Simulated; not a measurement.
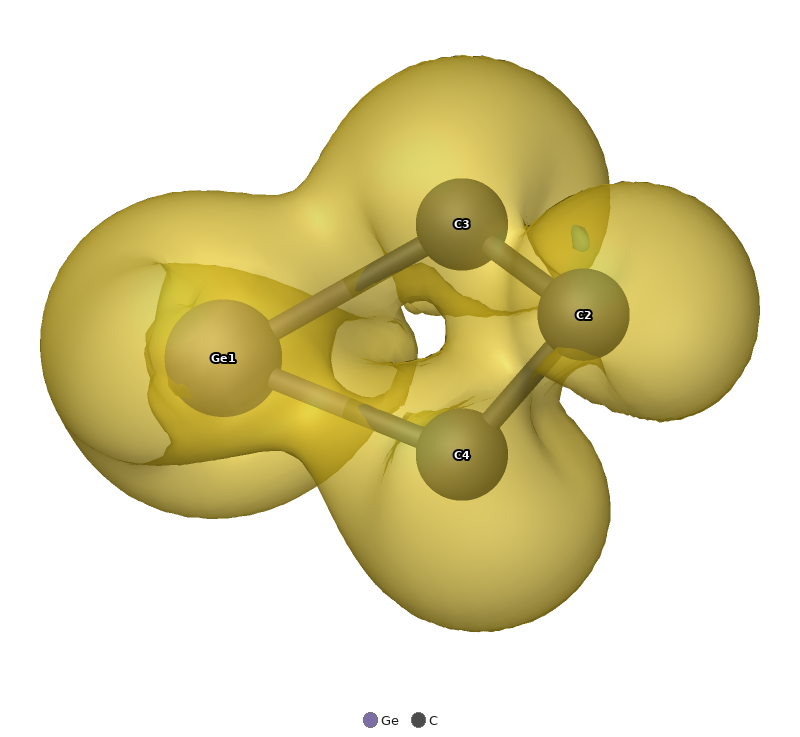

The picture shows: C$_{3}$Ge (quintet). Isosurfaces of the spin density at +0.05 (yellow) and −0.05 e/Å³ (cyan), seen at an oblique angle.

Geometry: PBE-D4/def2-TZVP.

All numbers below come from an electronic-structure code, UKS PBE0-D4/def2-TZVP.

Question: Where is the unpaired spin?

Answer: The unpaired spin (4 electrons) lies mostly on Ge1 (about 1.2), C3 (about 1.0), C4 (about 1.0) and C2 (about 0.8), in electrons by Hirshfeld's partition.

Cost: the PBE0-D4/def2-TZVP single point behind this (4 atoms in its input) took 2.6 s of wall time on 4 threads of Arm Neoverse V1. The host was shared, and the program was a development build.
